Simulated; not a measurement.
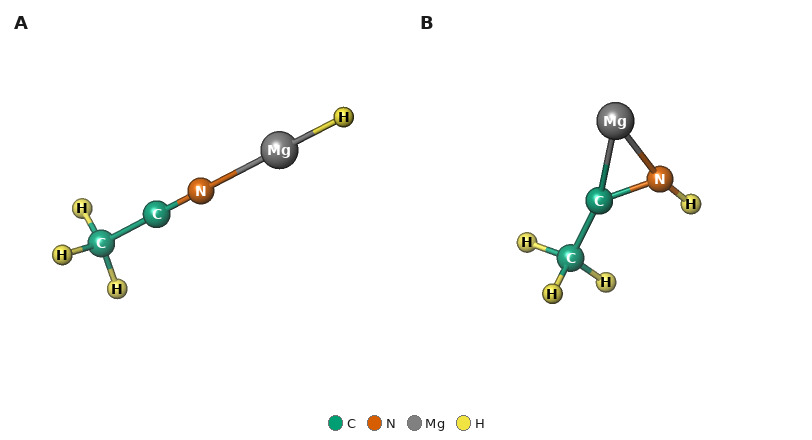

2 stationary structures of one formula. Charge +1, singlet. Geometries: PBE0-D4/def2-TZVP. Electronic energies: PBE-D4/def2-TZVPP, without zero-point energy. No frequency run is at hand to confirm each as a minimum. Each is one conformer, not always the lowest.

> Rank them by energy, lowest first.

A is lowest; B lies 1.203 eV above it (Cs).

Give E(B) − E(A) in eV at these levels too: ωB97M-V/def2-TZVPP; PBE-D4/def2-TZVPP; B3LYP-D4/def2-TZVPP; r2SCAN-D4/def2-TZVPP; RHF-CCSD(T) (frozen core)/def2-TZVPP; PBE0-D4/def2-TZVPP; PBE0-D4/def2-TZVP.

```csv
level,E(B) − E(A) (eV)
ωB97M-V/def2-TZVPP,+1.351
PBE-D4/def2-TZVPP,+1.203
B3LYP-D4/def2-TZVPP,+1.441
r2SCAN-D4/def2-TZVPP,+1.217
RHF-CCSD(T) (frozen core)/def2-TZVPP,+1.397
PBE0-D4/def2-TZVPP,+1.212
PBE0-D4/def2-TZVP,+1.228
```

Run times: 14 timed runs behind this (inputs of 8 atoms) took 2.2 to 78 s of wall time each (median 4.7 s), on 2 threads of Arm Neoverse V1. The hosts were shared with other jobs. The program was a development build.
